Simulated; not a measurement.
Single-point calculation, with input and output: KNa$_{2}$SiO$_{3}$

KNa$_{2}$SiO$_{3}$ (Pmmn, 14 atoms in the cell), computed with DFT with r2SCAN, PAW plane waves, no spin polarisation.

The structure is a generated one, with these elements put on the sites of a known structure type; it need not be a known phase. Figures and captions count atoms from 1; the log counts them from 0 in places.

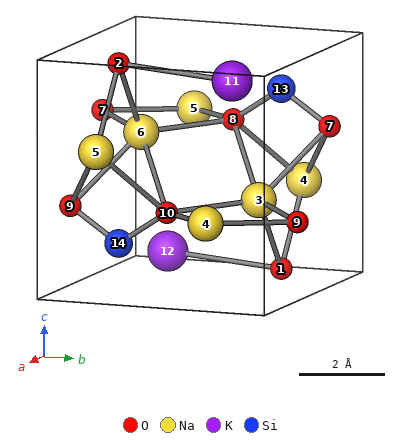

**Figure 1.** The structure as given in the input (ball-and-stick view of the cell of the calculation, seen slightly off an axis; atoms are numbered from 1 in the order of the input).

**The input**
```yaml
crystal:
  lattice:
    - [6.21718, 0.0, 0.0]
    - [0.0, 5.767286, 0.0]
    - [0.0, 0.0, 5.732283]
  atoms:
    - { symbol: O, position: [0.25, 0.75, 0.0428] }
    - { symbol: O, position: [0.75, 0.25, 0.9572] }
    - { symbol: Na, position: [0.48, 0.75, 0.371] }
    - { symbol: Na, position: [0.02, 0.75, 0.371] }
    - { symbol: Na, position: [0.98, 0.25, 0.629] }
    - { symbol: Na, position: [0.52, 0.25, 0.629] }
    - { symbol: O, position: [0.25, 0.9623, 0.652] }
    - { symbol: O, position: [0.25, 0.5377, 0.652] }
    - { symbol: O, position: [0.75, 0.0377, 0.348] }
    - { symbol: O, position: [0.75, 0.4623, 0.348] }
    - { symbol: K, position: [0.75, 0.75, 0.9177] }
    - { symbol: K, position: [0.25, 0.25, 0.0823] }
    - { symbol: Si, position: [0.25, 0.75, 0.7948] }
    - { symbol: Si, position: [0.75, 0.25, 0.2052] }
  symmetry: { tolerance: 0.0003 }
kpoints:
  mp_grid: { grid: [4, 6, 6], shift: [0, 0, 0] }
  band_path:
    path:
      - [0.0, 0.0, 0.0]
      - [0.0, 0.5, 0.0]
      - [0.5, 0.5, 0.0]
      - [0.5, 0.0, 0.0]
      - [0.0, 0.0, 0.0]
      - [0.0, 0.0, -0.5]
      - [0.0, 0.5, -0.5]
      - [0.5, 0.5, -0.5]
      - [0.5, 0.0, -0.5]
      - [0.0, 0.0, -0.5]
      - [0.0, 0.5, 0.0]
    npoints: 7
magnetization:
  spin_polarized: false
scf:
  occupations: { method: fermi_dirac, width: 0.0209 }
  lower_state_search: "off"
  max_iter: 200
hamiltonian:
  pseudopotentials: { kind: paw }
  xc: r2scan
basis:
  ecutwfc: 500
  fft_grid_basis: typed
output:
  forces: true
  stress: true
  eigenvalues: true
  populations: true
  elf: true
  write_potential: true
  volumetric_format: npy
  dos:
    e_range: [-12, 8]
    de: 0.05
    projected: { site_lists: { K: [K], Na: [Na], O: [O], Si: [Si] } }
  write_density: true
checkpoint:
  read: saved_state
```

Machine: 1 thread of Arm Neoverse V2, 24 GiB of memory available, shared host.

Command:
```bash
dft run input.yaml --threads 1 --pin off --max-ram 2560MiB --backend cpu --events-out ev --progress --plain --runs-dir out
```

**Log**
```
Engine: dft, aarch64-unknown-linux-gnu
Pseudopotentials: kind: paw
Pseudopotential: O, paw, valence charge 6, recommended cutoff 500 eV (meta_gga), O.paw
Pseudopotential: Na, paw, valence charge 9, recommended cutoff 500 eV (meta_gga), Na.paw
Pseudopotential: K, paw, valence charge 9, recommended cutoff 500 eV (meta_gga), K.paw
Pseudopotential: Si, paw, valence charge 4, recommended cutoff 500 eV (meta_gga), Si.paw
Functional definition: r2SCAN
  parameter k0 = 0.174
  parameter k1 = 0.065
  parameter a1 = 4.9479
  exchange = r2scan_x(k0 = k0, k1 = k1, a1 = a1)
  correlation = r2scan_c
Crystal: 14 atoms, lattice volume = 205.538 Å³
Basis set: ecut = 500 eV, 5219 PW (Γ), exchange–correlation on 192×180×180 points (64 copies of the dense FFT grid, shifted against one another)
Bands: 63, of which v1, the nominal top of the filled ones, is band 49 counted from 1 (48 counted from 0)
Symmetry: 8 space group operations
Space group: Pmmn (ITA 59), of the structure as read, at distance tolerance 1.8e-3 Å
k-points: 48 of 144
Non-local potential: O, projectors of the file, l = 0: 2, l = 1: 2, l = 2: 1
Non-local potential: Na, projectors of the file, l = 0: 3, l = 1: 2, l = 2: 1
Non-local potential: K, projectors of the file, l = 0: 3, l = 1: 2, l = 2: 2
Non-local potential: Si, projectors of the file, l = 0: 2, l = 1: 2, l = 2: 2
PAW form: soft (Blöchl's): semilocal exchange-correlation on the pseudo side does not see the compensation charge
PAW frozen core: O, regenerated for the run's functional (the file was generated under x = pbe(κ = 0.804, μ = 0.2195149727645171), c = pbe(β = 0.06672455060314922))
PAW frozen core: Na, regenerated for the run's functional (the file was generated under x = pbe(κ = 0.804, μ = 0.2195149727645171), c = pbe(β = 0.06672455060314922))
PAW frozen core: K, regenerated for the run's functional (the file was generated under x = pbe(κ = 0.804, μ = 0.2195149727645171), c = pbe(β = 0.06672455060314922))
PAW frozen core: Si, regenerated for the run's functional (the file was generated under x = pbe(κ = 0.804, μ = 0.2195149727645171), c = pbe(β = 0.06672455060314922))
PAW one-centre angular grid: O, 302 points (default); XC on 160 Gauss nodes
PAW one-centre angular grid: Na, 302 points (default); XC on 339 of its mesh's 2595 points in the sphere
PAW one-centre angular grid: K, 302 points (default); XC on 160 Gauss nodes
PAW one-centre angular grid: Si, 302 points (default); XC on 160 Gauss nodes
Initial density: read from a saved state, or passed on in memory by an earlier SCF of this step, an earlier step, the calling program or the single point that the run made first
Initial wavefunctions: pseudopotential atomic-orbital guess
Functional: x = r2scan, c = r2scan; τ floored in thin density (d = 2e-4 eV/Å³)
iter 1 solved again at ethr=1.36e-6 eV; its pass at ethr=3.10e-3 eV (dr2=1.34e-3 eV) is discarded
SCF iter   1: F=-13736.101977 eV  HF=-13736.096185 eV  |F-HF|=5.79e-3  |Δ(HF+E_count)|=         —  Δρ=1.19e-3  dr2=1.22e-3  dr2_τ=6.74e-4  ethr=1.36e-6  ⟨swp⟩=5.0  Hψ=20609  notcnv=0  defer=1
preconditioner: auto → LDOS  [insulator: Δε(μ)=0.066 eV  Ē_g=12.838 eV  σ=0.021 eV  W_gap=0.65  n_scr=44 (ndim 8)  ℏωp=18.3 eV  f_vac=0.013  D(μ)=3.29/eV (n_scr^D=18)  ε∞_Penn≈3.0  β→1.0]
SCF iter   2: F=-13736.102581 eV  HF=-13736.102612 eV  |F-HF|=3.05e-5  |Δ(HF+E_count)|=   6.43e-3  Δρ=3.26e-4  dr2=1.52e-4  dr2_τ=2.59e-5  ethr=1.24e-6  ⟨swp⟩=2.0  Hψ=6053  notcnv=0  defer=5
SCF iter   3: F=-13736.102601 eV  HF=-13736.102631 eV  |F-HF|=3.03e-5  |Δ(HF+E_count)|=   1.94e-5  Δρ=1.59e-4  dr2=4.97e-5  dr2_τ=4.27e-6  ethr=1.55e-7  ⟨swp⟩=2.0  Hψ=4701  notcnv=0  defer=5
SCF iter   4: F=-13736.102529 eV  HF=-13736.102529 eV  |F-HF|=7.70e-7  |Δ(HF+E_count)|=   1.02e-4  Δρ=3.07e-5  dr2=3.42e-6  dr2_τ=2.21e-7  ethr=5.07e-8  ⟨swp⟩=2.0  Hψ=4221  notcnv=0  defer=5
SCF iter   5: F=-13736.102530 eV  HF=-13736.102530 eV  |F-HF|=1.98e-8  |Δ(HF+E_count)|=   3.11e-7  Δρ=9.18e-6  dr2=1.95e-7  dr2_τ=1.56e-8  ethr=3.49e-9  ⟨swp⟩=2.0  Hψ=4168  notcnv=0  defer=5
SCF iter   6: F=-13736.102530 eV  HF=-13736.102530 eV  |F-HF|=6.20e-9  |Δ(HF+E_count)|=   7.82e-8  Δρ=2.29e-6  dr2=1.08e-8  dr2_τ=9.01e-10  ethr=1.02e-10  ⟨swp⟩=10.4  Hψ=18990  notcnv=0
SCF 1 converged in 6 iterations: F = -13736.102530 eV  dr2 = 1.08e-8
  greatest PAW one-centre occupation: 1.000 electrons in one spin orbital (limit 2), on the Na atom at site 5 (counted from 0), in its partial waves of l = 0
```

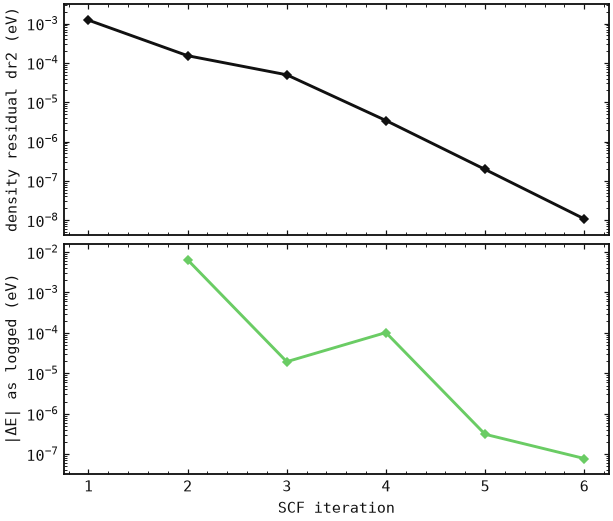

**Figure 2.** Convergence of the self-consistent field: density residual dr2 and size of the energy change against the SCF iteration. The residual falls at every step.

```
NSCF: frozen V_eff on 71 k-points
SCF converged after 6 iterations
Free energy (F): -13736.102530 eV
Harris-Foulkes:  -13736.102530 eV  (|F-HF|=6.20e-9)
Internal energy: -13736.097615 eV  (E = F + TS)
E sigma→0 (E₀):  -13736.100073 eV
Entropy (-TS):   -0.004915 eV (-0.351 meV/atom)
Fermi energy:    8.397532 eV
--- Per-component energies (eV) ---
  E_band       = -1161.674795
  E_kinetic    = 2184.031004
  E_local      = -8606.351840  (includes V_loc(G=0)·N_el)
  E_nonlocal   = 834.936600
  E_hartree    = 3092.305561
  E_xc         = -974.440148
  E_vxc        = -1352.628211  (∫ρ·V_xc dr)
  E_paw        = -4652.565452  (= ΣΔE_a)
  E_vpaw       = -496.280184  (= ΣTr[D̂ρ^β])
  E_aug_tail   = 0.006234  (compensation charges beyond the density's cutoff)
  E_vtau       = 90.001670  (kinetic-family band-sum trace: ∫τ·v_τ [+ j·A + Jᵃ·Aᵃ] dr)
  E_ewald      = -5613.177624
  E_core_change = -0.841951  (= ΣΔE_core)
  E_smearing   = -0.004915  (= −TS)
  E_closure    = -0.000000  (closes the sum)
  Σ components = -13736.102530   (vs F -13736.102530, Δ=0.00e0)
--- Forces (eV/Å), atoms counted from 1 ---
  atom   1  O      0.00000000     0.00000000    10.85679135
  atom   2  O      0.00000000     0.00000000   -10.85679135
  atom   3  Na     0.18929853     0.00000000    -0.10658636
  atom   4  Na    -0.18929853     0.00000000    -0.10658636
  atom   5  Na     0.18929853     0.00000000     0.10658636
  atom   6  Na    -0.18929853     0.00000000     0.10658636
  atom   7  O      0.00000000     6.24050994    -3.62575646
  atom   8  O      0.00000000    -6.24050994    -3.62575646
  atom   9  O      0.00000000    -6.24050994     3.62575646
  atom  10  O      0.00000000     6.24050994     3.62575646
  atom  11  K      0.00000000     0.00000000     0.21328391
  atom  12  K      0.00000000     0.00000000    -0.21328391
  atom  13  Si     0.00000000     0.00000000    -3.09243002
  atom  14  Si     0.00000000     0.00000000     3.09243002
  max |Σ_I F_I| component: 8.88e-16 eV/Å
--- Stress (GPa, compression-positive) ---
        7.173273       0.000000       0.000000
        0.000000      24.712654       0.000000
        0.000000       0.000000      37.037326
  P = ⅓ Tr σ = 22.9744 GPa (229.744 kbar)
--- Band table (eV; the first three rows and the last of 48) ---
  k-point 0: bands = ["-47.9110", "-47.9068", "-47.9003", "-47.8964", "-25.8494", "-25.8388", "-18.5014", "-18.4082", "-18.4061", "-18.4023", "-18.3873", "-18.3613", "-18.3551", "-18.3414", "-18.3040", "-18.2833", "-18.2653", "-18.2582", "-16.0033", "-15.8655", "-14.6366", "-14.6167", "-14.2943", "-14.2728", "-8.7514", "-8.6671", "-8.6642", "-8.6459", "-8.5999", "-8.5293", "-1.5905", "-1.4661", "-0.3490", "-0.3344", "-0.0362", "0.2207", "0.2676", "0.3711", "1.4522", "1.5998", "1.6363", "1.7036", "1.7272", "1.7336", "1.8698", "2.1627", "3.0637", "3.1048", "6.4480", "9.2472", "10.1348", "10.5930", "10.8202", "10.8671", "11.3068", "11.8557", "12.1084", "12.2533", "12.5225", "12.6886", "13.2512", "13.4404", "13.5545"]
  k-point 1: bands = ["-47.9110", "-47.9068", "-47.9003", "-47.8964", "-25.8494", "-25.8388", "-18.5007", "-18.4084", "-18.4080", "-18.4021", "-18.3886", "-18.3613", "-18.3554", "-18.3414", "-18.3041", "-18.2833", "-18.2653", "-18.2582", "-15.9870", "-15.8651", "-14.6642", "-14.6078", "-14.2953", "-14.2714", "-8.7502", "-8.6649", "-8.6645", "-8.6457", "-8.6018", "-8.5305", "-1.5617", "-1.4445", "-0.2940", "-0.2935", "-0.0138", "0.2148", "0.2353", "0.3439", "1.3666", "1.4770", "1.5531", "1.7465", "1.7471", "1.7651", "1.8757", "2.1490", "3.0805", "3.1517", "6.6481", "9.0408", "10.1633", "10.5624", "10.7776", "10.9679", "11.3054", "11.4752", "12.3495", "12.3565", "12.4463", "12.7466", "13.2358", "13.4641", "13.7506"]
  k-point 2: bands = ["-47.9110", "-47.9068", "-47.9003", "-47.8964", "-25.8494", "-25.8387", "-18.4989", "-18.4134", "-18.4076", "-18.4017", "-18.3910", "-18.3613", "-18.3558", "-18.3413", "-18.3043", "-18.2834", "-18.2653", "-18.2582", "-15.9483", "-15.8695", "-14.7022", "-14.6076", "-14.2970", "-14.2688", "-8.7479", "-8.6653", "-8.6606", "-8.6453", "-8.6055", "-8.5330", "-1.4986", "-1.4009", "-0.1833", "-0.1570", "0.0290", "0.1376", "0.2083", "0.2878", "1.1831", "1.2264", "1.4698", "1.7755", "1.7846", "1.8080", "1.8846", "2.1184", "3.1258", "3.2381", "7.1563", "8.5239", "10.2387", "10.5036", "10.5929", "11.0736", "11.2699", "11.3417", "12.3465", "12.3914", "12.4882", "12.8566", "13.2643", "13.4295", "13.8900"]
  k-point 47: bands = ["-47.9075", "-47.9075", "-47.8997", "-47.8997", "-25.8432", "-25.8432", "-18.4405", "-18.4405", "-18.3827", "-18.3827", "-18.3689", "-18.3689", "-18.3360", "-18.3360", "-18.3209", "-18.3209", "-18.2984", "-18.2984", "-15.8960", "-15.8960", "-14.6547", "-14.6547", "-14.3258", "-14.3258", "-8.6584", "-8.6584", "-8.6574", "-8.6574", "-8.5025", "-8.5025", "-1.1897", "-1.1897", "-0.3174", "-0.3174", "0.1723", "0.1723", "0.1742", "0.1742", "1.1292", "1.1292", "1.3115", "1.3115", "1.6878", "1.6878", "1.9561", "1.9561", "2.9747", "2.9747", "8.9934", "8.9934", "9.7277", "9.7277", "11.0427", "11.0427", "11.1348", "11.1348", "12.1136", "12.1136", "12.3900", "12.3900", "13.5824", "13.5824", "14.8918"]
--- Löwdin populations: 14 sites ---
  site symbol       q [e]
     0      O      7.0020
     1      O      7.0020
     2     Na      8.2955
     3     Na      8.2955
     4     Na      8.2955
     5     Na      8.2955
     6      O      7.0180
     7      O      7.0180
     8      O      7.0180
     9      O      7.0180
    10      K      8.4380
    11      K      8.4380
    12     Si      2.4786
    13     Si      2.4786
  spilling = 0.009270 (of n_electrons = 98.000000)
```

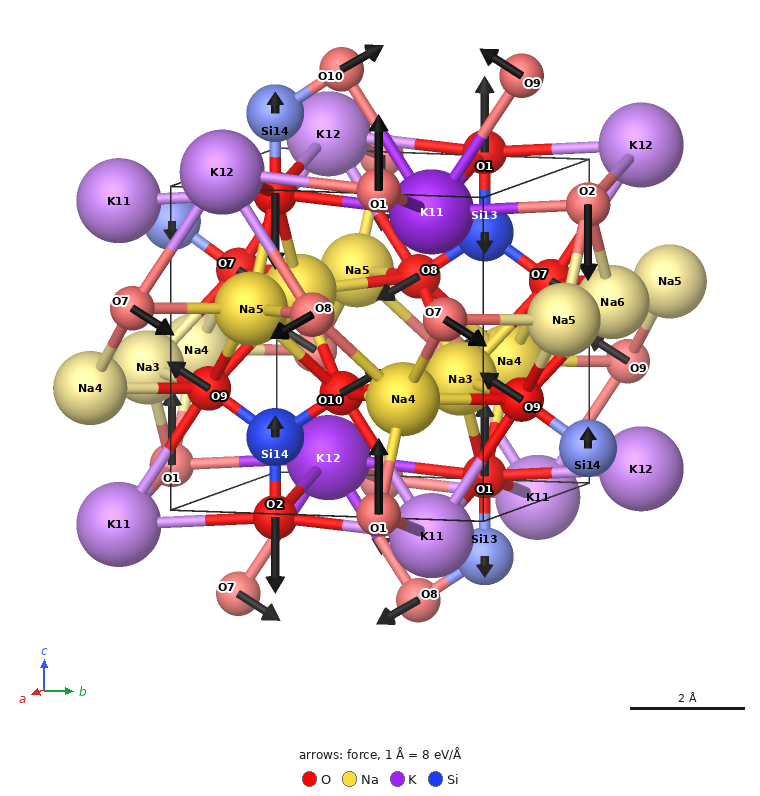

**Figure 3.** Forces on the atoms as black arrows (ball-and-stick view of the cell of the calculation, seen slightly off an axis; neighbours outside the cell are drawn fainter; atoms are numbered from 1 in the order of the input); the smallest are left out. The largest act on O1, O2 (10.86 eV/Å); O7, O8, O9, O10 (7.22 eV/Å). The geometry is not a stationary point of this energy.

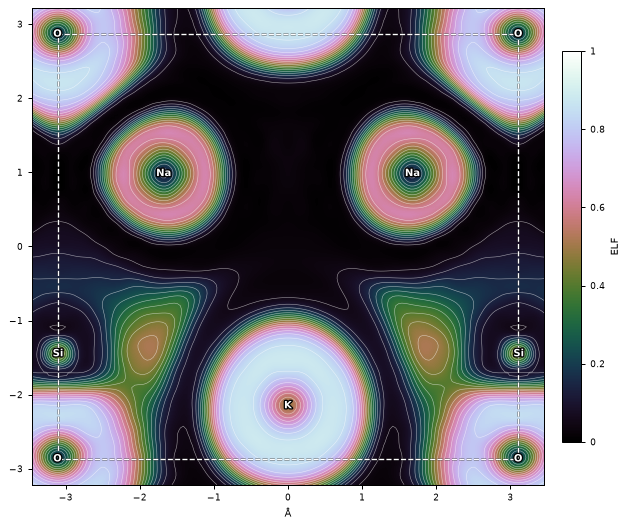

**Figure 4.** Electron localisation function on the (100) plane of the conventional cell. The plane passes through O, Na, K and Si nuclei. Si–O (1.42 Å): the ELF peaks at about 0.85 between the atoms (inside overlapping PAW spheres, so only a guide), which marks a shared but strongly polarised pair. Na–O (2.36 Å): the ELF is about 0.10 at the midpoint; no shared pair; the contact is polar. K–O (3.19 Å): the ELF is about 0.05 at the midpoint (a polar contact without a shared pair, in a metal). The strong features right at Na and K lie inside the PAW spheres (semicore, d or f shells) and say nothing about bonding. Core electrons are frozen (PAW), so the fields are smoothed inside the atomic spheres.

**Key numbers**

```tsv
quantity	value
outcome	converged
space group (tolerance 0.01 Å)	Pmmn (59)
electrons treated	98
free energy	−13736.1025 eV
Fermi energy	8.398 eV
pressure	22.97 GPa
largest force (length of the vector)	10.857 eV/Å
wall time	2.1 min
peak memory	1.3 GiB
```
